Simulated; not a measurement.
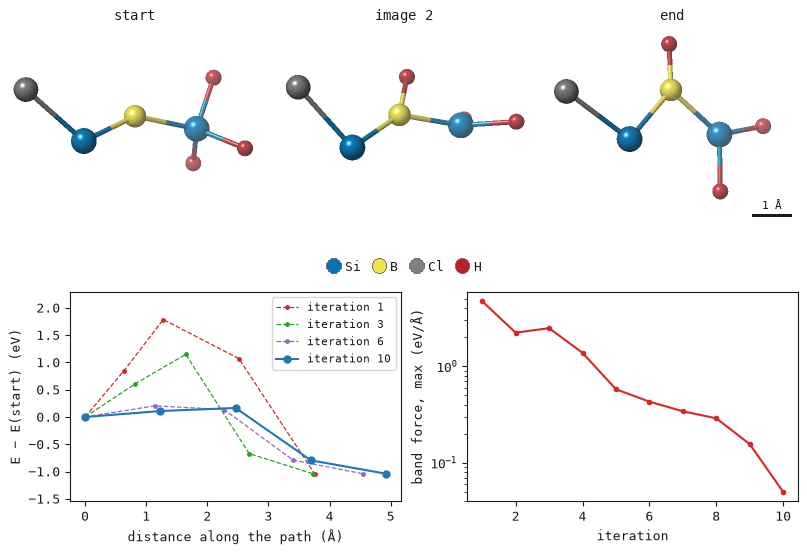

NEB run on BSi2H3Cl (charge −1). Images are numbered from 0 (start) to 4 (end). The plot follows the band through its iterations. A ball-and-stick model, seen at a tilt.

Method: RKS PBE-D4/def2-SVP. Run with 3 movable images; no climbing image; force threshold 0.05 eV/Å; iteration limit 60; starting path through a guess of the saddle point.

Did the band converge, and can the barrier be trusted?

The run is converged, with reservations. The band converged in 10 iterations. The largest component of the band force went from 4.7 to 0.05 eV/Å. No image climbed, so unless symmetry puts the highest image on the saddle point, the true maximum along this path can be higher. So few images resolve the path coarsely. The first iteration put the highest image at 1.79 eV. The energy climbs by 0.17 eV to image 2 and then falls by 1.21 eV, so the end point sits at −1.04 eV.

Limits of the set-up: the basis has no diffuse functions, which an anion needs.

The run took 33 s on 2 threads of AMD EPYC 7B13 (Zen 3), with other jobs on the host, peak memory 0.14 GiB.
